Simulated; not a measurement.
**GaC (quartet): inputs that go wrong**

1 input is run for GaC (quartet) as typed; the log has to tell whether the result can be used and what must change.

The runs use an electronic-structure code, Gaussian basis; the settings change from run to run.

23 further runs of the same task are left out: 18 that didn't finish, 5 set aside as unsound or not needed.

### 1 The geometry

The geometry is a PBE0/def2-TZVPD stationary point (not a proven minimum) of the parent state, kept for this charge and spin. No spin-orbit coupling is included. The filled d shell of Ga may be among the frozen orbitals whatever the setting's name suggests; the logs give the count.

2 atoms, charge 0, spin multiplicity 4.

Atoms are counted from 1 here; the program's logs count them from 0.

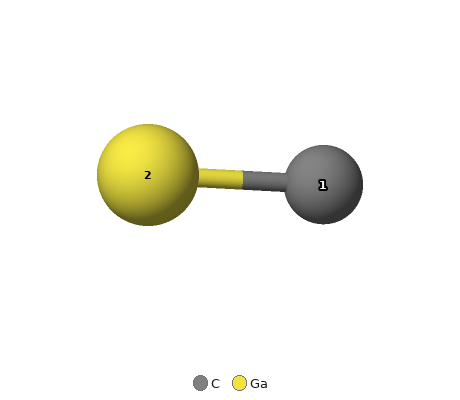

The geometry (carbon grey, gallium yellow); atoms are numbered from 1 in the order of the file.

### 2 Input 1

Contents of in.yaml:

```yaml
crystal:
  periodic: [false, false, false]
  atoms:
    - {symbol: C, position_ang: [0.000000, 0.000000, 0.000000]}
    - {symbol: Ga, position_ang: [0.000000, 0.000000, 1.887000]}
basis:
  gaussian: {orbitals: cc-pVDZ}
magnetization: {spin_polarized: false, initial_magnetization: 4}
correlation: {active_space: {window: {electrons: 5, orbitals: 9}, states: [{multiplicity: 4, weights: [1, 1, 1]}, {multiplicity: 6, weights: [1]}]}}
scf: {lower_state_search: off}
```

On the command line:

```console
$ dft run in.yaml --threads 1 --pin off --events-out ev --progress --plain --max-ram 2393MiB
```

Output:

```text
Error: a molecule whose nuclei and cores have a total charge of 37 cannot have a net charge of 0 together with 4 unpaired electrons
```

It took 0.07 s on 1 thread of Intel Xeon at 2.50GHz, shared host.

Diagnosis: The run was refused. The number of unpaired electrons doesn't fit the electron count. Cure: make charge and initial_magnetization agree.

### 3 Summary

```csv
input,level,ended,cause,time
1,"CASSCF(5,9)/cc-pVDZ",refused,the number of unpaired electrons doesn't fit the electron count,0.07 s
```

1 refused.
